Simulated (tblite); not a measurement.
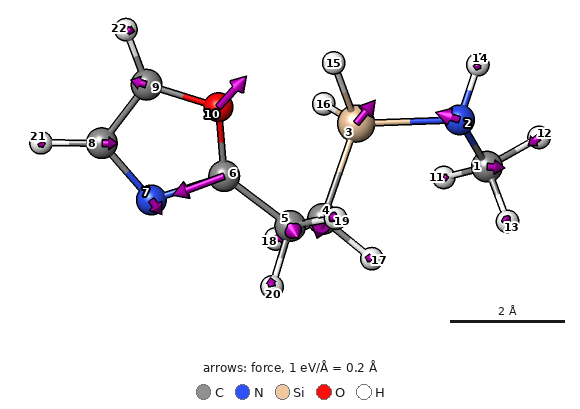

Starting geometry of C6H12N2OSi with the computed forces as purple arrows. A ball-and-stick model, seen at a tilt.

These are results of GFN2-xTB geometry optimisation, gas phase (tblite 0.8.0), not measurements. 

**Is this structure relaxed? If not, where do the atoms go?**

It isn't relaxed: the largest force vector, on C6, is 5.03 eV/Å. The final displacements have little in common with the starting forces (cosine between the two patterns 0.12). H12 moves most after the best rigid fit: 1.82 Å. By element the largest moves are H 1.82 Å, C 0.60 Å, Si 0.58 Å, N 0.37 Å, O 0.19 Å. Some distances before and after: N2–Si3 1.822 → 1.722 Å, Si3–C4 1.831 → 1.906 Å, C6–N7 1.367 → 1.295 Å, C6–O10 1.291 → 1.346 Å. Bond angles that change, for instance: C5–C6–O10 132.6° → 119.3°, C1–N2–Si3 112.1° → 123.8°, C8–C9–H22 125.1° → 134.0°. Among other motions, torsion angles change about C1–N2 by about 70°, Si3–C4 by about 45°. The energy falls by 1.120 eV in 177 geometry steps.

The GFN2-xTB geometry optimisation behind this (22 atoms in its input) took 1.2 s on one thread of AMD EPYC 9B45, with a peak memory of 0.18 GiB. The host was shared with other jobs.
